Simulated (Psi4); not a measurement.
**Run report: C$_{5}$H$_{6}$, single-point calculation (part 1 of 2)**

The run: single-point calculation of C$_{5}$H$_{6}$, SMILES C#CC=CC. Method and program: CCSD(T)/cc-pVDZ, RHF (Psi4 1.11).

The geometry comes from this level: PBE0-D4/def2-TZVP.

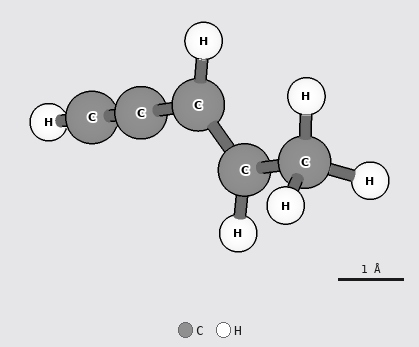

**Figure 1.** The input geometry (ball-and-stick view, seen at a tilt).

## The input (c5h6.dat)
```
memory 1600 mb

molecule {
  0 1
  C     -1.516600     1.700600     2.003600
  C     -0.739100     1.143700     1.272900
  C      0.204200     0.511000     0.426200
  C     -0.092900    -0.483100    -0.413900
  C      0.889700    -1.151100    -1.304600
  H     -2.210500     2.187700     2.646400
  H      1.227200     0.877200     0.483800
  H     -1.121000    -0.834000    -0.456000
  H      1.889700    -0.729500    -1.189400
  H      0.593600    -1.055200    -2.354300
  H      0.941200    -2.224300    -1.094000
  symmetry c1
  no_reorient
  no_com
}

set {
  basis           cc-pVDZ
  reference       rhf
  puream          true
  e_convergence   1e-09
  d_convergence   1e-08
  scf_type        pk
  num_frozen_docc 5
}

energy("ccsd(t)")
print_variables()
```

Run on 1 thread of Intel Xeon (Sapphire Rapids), 64 GiB of memory available, shared host.

Launch command:
```bash
psi4 c5h6.dat c5h6.out -n 1
```

## What the program printed
```
Psi4 1.11 release

   => Loading Basis Set <=

    Name: CC-PVDZ
    Role: ORBITAL
    Keyword: BASIS

         ---------------------------------------------------------
                                   SCF
                              RHF Reference
                        1 Threads,   1525 MiB Core
         ---------------------------------------------------------

  ==> Geometry <==

    Molecular point group: c1
    Full point group: C1

    Geometry (in Angstrom), charge = 0, multiplicity = 1:

       Center              X                  Y                   Z               Mass
    ------------   -----------------  -----------------  -----------------  -----------------
         C           -1.516600000000     1.700600000000     2.003600000000    12.000000000000
         C           -0.739100000000     1.143700000000     1.272900000000    12.000000000000
         C            0.204200000000     0.511000000000     0.426200000000    12.000000000000
         C           -0.092900000000    -0.483100000000    -0.413900000000    12.000000000000
         C            0.889700000000    -1.151100000000    -1.304600000000    12.000000000000
         H           -2.210500000000     2.187700000000     2.646400000000     1.007825032230
         H            1.227200000000     0.877200000000     0.483800000000     1.007825032230
         H           -1.121000000000    -0.834000000000    -0.456000000000     1.007825032230
         H            1.889700000000    -0.729500000000    -1.189400000000     1.007825032230
         H            0.593600000000    -1.055200000000    -2.354300000000     1.007825032230
         H            0.941200000000    -2.224300000000    -1.094000000000     1.007825032230

  Running in c1 symmetry.

  Rotational constants: A =      1.30542  B =      0.07064  C =      0.06785 [cm^-1]
  Rotational constants: A =  39135.55459  B =   2117.82868  C =   2034.21162 [MHz]
  Nuclear repulsion =  138.745127842496515

  Charge       = 0
  Multiplicity = 1
  Electrons    = 36
  Nalpha       = 18
  Nbeta        = 18

  ==> Algorithm <==

  SCF Algorithm Type is PK.
  DIIS enabled.
  MOM disabled.
  Fractional occupation disabled.
  Guess Type is SAD.
  Energy threshold   = 1.00e-09
  Density threshold  = 1.00e-08
  Integral threshold = 1.00e-12

  ==> Primary Basis <==

  Basis Set: CC-PVDZ
    Blend: CC-PVDZ
    Number of shells: 48
    Number of basis functions: 100
    Number of Cartesian functions: 105
    Spherical Harmonics?: true
    Max angular momentum: 2

  ==> Integral Setup <==

  Using in-core PK algorithm.
   Calculation information:
      Number of atoms:                  11
      Number of AO shells:              48
      Number of primitives:            140
      Number of atomic orbitals:       105
      Number of basis functions:       100

      Integral cutoff                 1.00e-12
      Number of threads:                 1

  Performing in-core PK
  Using 25507550 doubles for integral storage.
  We computed 619374 shell quartets total.
  Whereas there are 692076 unique shell quartets.

  ==> DiskJK: Disk-Based J/K Matrices <==

    J tasked:                  Yes
    K tasked:                  Yes
    wK tasked:                  No
    Memory [MiB]:             1144
    Schwarz Cutoff:          1E-12

  Minimum eigenvalue in the overlap matrix is 2.5457184855E-04.
  Reciprocal condition number of the overlap matrix is 4.6826144702E-05.
    Using symmetric orthogonalization.

  ==> Pre-Iterations <==

  SCF Guess: Superposition of Atomic Densities via on-the-fly atomic UHF (no occupation information).

   -------------------------
    Irrep   Nso     Nmo
   -------------------------
     A        100     100
   -------------------------
    Total     100     100
   -------------------------

  ==> Iterations <==

                        Total Energy        Delta E     RMS |[F,P]|

   @RHF iter SAD:  -191.70132745368949   -1.91701e+02   0.00000e+00
   @RHF iter   1:  -192.66083285790268   -9.59505e-01   3.72422e-03 DIIS/ADIIS
   @RHF iter   2:  -192.75305029231959   -9.22174e-02   1.27039e-03 DIIS/ADIIS
   @RHF iter   3:  -192.76288513308728   -9.83484e-03   3.46562e-04 DIIS/ADIIS
   @RHF iter   4:  -192.76395129860674   -1.06617e-03   1.71166e-04 DIIS/ADIIS
   @RHF iter   5:  -192.76411995134023   -1.68653e-04   2.84602e-05 DIIS
   @RHF iter   6:  -192.76412687992314   -6.92858e-06   1.19158e-05 DIIS
   @RHF iter   7:  -192.76412790307552   -1.02315e-06   2.66940e-06 DIIS
   @RHF iter   8:  -192.76412806610813   -1.63033e-07   1.37478e-06 DIIS
   @RHF iter   9:  -192.76412811078410   -4.46760e-08   6.74256e-07 DIIS
   @RHF iter  10:  -192.76412812789587   -1.71118e-08   2.33371e-07 DIIS
   @RHF iter  11:  -192.76412812990142   -2.00555e-09   7.60316e-08 DIIS
   @RHF iter  12:  -192.76412813003370   -1.32275e-10   2.37734e-08 DIIS
   @RHF iter  13:  -192.76412813004384   -1.01466e-11   6.91135e-09 DIIS
  Energy and wave function converged.

  ==> Post-Iterations <==

    Orbital Energies [Eh]
    ---------------------

    Doubly Occupied:

       1A    -11.255096     2A    -11.251520     3A    -11.238633
       4A    -11.237476     5A    -11.228468     6A     -1.103718
       7A     -1.024755     8A     -0.946880     9A     -0.799062
      10A     -0.719315    11A     -0.668424    12A     -0.608508
      13A     -0.577000    14A     -0.546364    15A     -0.515130
      16A     -0.452392    17A     -0.387416    18A     -0.328246

    Virtual:

      19A      0.126097    20A      0.185520    21A      0.203073
      22A      0.208536    23A      0.221375    24A      0.258854
      25A      0.261502    26A      0.279565    27A      0.299265
      28A      0.405134    29A      0.464975    30A      0.473700
      31A      0.532457    32A      0.597928    33A      0.614491
      34A      0.654989    35A      0.668510    36A      0.690972
      37A      0.722409    38A      0.751071    39A      0.754719
      40A      0.793967    41A      0.808433    42A      0.851792
      43A      0.865417    44A      0.867831    45A      0.898625
      46A      0.914244    47A      0.919775    48A      0.927125
      49A      0.972575    50A      0.975010    51A      1.100483
      52A      1.107947    53A      1.179296    54A      1.205561
      55A      1.221682    56A      1.240226    57A      1.311445
      58A      1.320952    59A      1.332747    60A      1.415750
      61A      1.433808    62A      1.498290    63A      1.529496
      64A      1.556365    65A      1.638638    66A      1.656965
      67A      1.677102    68A      1.692116    69A      1.693467
      70A      1.732699    71A      1.836205    72A      1.837902
      73A      1.892590    74A      1.896677    75A      1.912533
      76A      1.962254    77A      1.980845    78A      1.982488
      79A      2.078852    80A      2.084909    81A      2.116665
      82A      2.201660    83A      2.294446    84A      2.325729
      85A      2.347944    86A      2.379728    87A      2.434571
      88A      2.494582    89A      2.549481    90A      2.561812
      91A      2.612142    92A      2.732612    93A      2.752571
      94A      2.845511    95A      2.858706    96A      2.929303
      97A      3.029217    98A      3.178235    99A      3.379803
     100A      3.600577

    Final Occupation by Irrep:
              A
    DOCC [    18 ]
    NA   [    18 ]
    NB   [    18 ]

  @RHF Final Energy:  -192.76412813004384

   => Energetics <=

    Nuclear Repulsion Energy =            138.7451278424965153
    One-Electron Energy =                -533.2417046268334389
    Two-Electron Energy =                 201.7324486542930799
    Total Energy =                       -192.7641281300438436

Computation Completed

Properties will be evaluated at   0.000000,   0.000000,   0.000000 [a0]

Properties computed using the SCF density matrix

 Multipole Moments:

 ------------------------------------------------------------------------------------
     Multipole            Electronic (a.u.)      Nuclear  (a.u.)        Total (a.u.)
 ------------------------------------------------------------------------------------

 L = 1.  Multiply by 2.5417464519 to convert [e a0] to [Debye]
 Dipole X            :         11.8700513          -11.7314198            0.1386315
 Dipole Y            :        -16.4453684           16.1543238           -0.2910446
 Dipole Z            :        -19.0954262           18.7870902           -0.3083360
 Magnitude           :                                                    0.4460905

 ------------------------------------------------------------------------------------

	total time  =          6 seconds =       0.10 minutes
 MINTS: Wrapper to libmints.

   Calculation information:
      Number of threads:                 1
      Number of atoms:                  11
      Number of AO shells:              48
      Number of SO shells:              48
      Number of primitives:            140
      Number of atomic orbitals:       105
      Number of basis functions:       100

      Number of irreps:                  1
      Integral cutoff                 1.00e-12
      Number of functions per irrep: [ 100 ]

 OEINTS: Overlap, kinetic, potential, dipole, and quadrupole integrals
         stored in file 35.

      Computing two-electron integrals...done
      Computed 11201396 non-zero two-electron integrals.
        Stored in file 33.

	Wfn Parameters:
	--------------------
	Wavefunction         = CCSD_T
	Number of irreps     = 1
	Number of MOs        = 100
	Number of active MOs = 95
	AO-Basis             = NONE
	Semicanonical        = false
	Reference            = RHF
	Print Level          = 1
```

Time and hardware: the Psi4 run behind this (11 atoms in its input) took 83 s of wall time on one thread of Intel Xeon Platinum 8488C (Sapphire Rapids). The machine was shared, so the time is rough.
